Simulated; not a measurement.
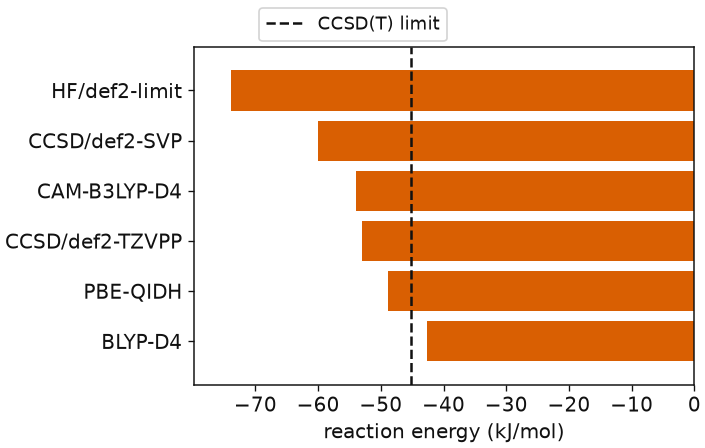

Electronic reaction energy of AlBH₃Cl ([AlH2][BH]Cl) + H₂ ([H][H]) → BH₂Cl (BCl) + AlH₃ ([AlH3]) (SMILES in brackets) at several levels (functionals in def2-TZVPP unless a basis is named), isolated molecules at PBE0-D4 triple-zeta geometries, minima by their frequencies, no zero-point or thermal terms. The line is frozen-core CCSD(T) at the basis limit (MP2 extrapolated from triple and quadruple zeta, plus CCSD(T) less MP2 in a smaller set). PBE-QIDH holds a correlation term that converges slowly with the basis, so part of the distance to the limit is basis error. No dispersion term is added to PBE-QIDH. The distance of CCSD/def2-SVP and CCSD/def2-TZVPP to the limit includes basis error.

### Which level comes closest to the line (CCSD(T) limit), and which misses most?

Closest BLYP-D4 (−42.6 kJ/mol), against −45.1 kJ/mol; farthest HF/def2-limit (−73.9 kJ/mol).

### Give the values.

| level | kJ/mol | less CCSD(T) limit |
| --- | --- | --- |
| HF/def2-limit | −73.9 | −28.8 |
| CCSD/def2-SVP | −60.0 | −14.9 |
| CAM-B3LYP-D4 | −54.0 | −8.8 |
| CCSD/def2-TZVPP | −53.0 | −7.9 |
| PBE-QIDH | −48.9 | −3.7 |
| BLYP-D4 | −42.6 | 2.6 |
| CCSD(T) limit | −45.1 | 0.0 |
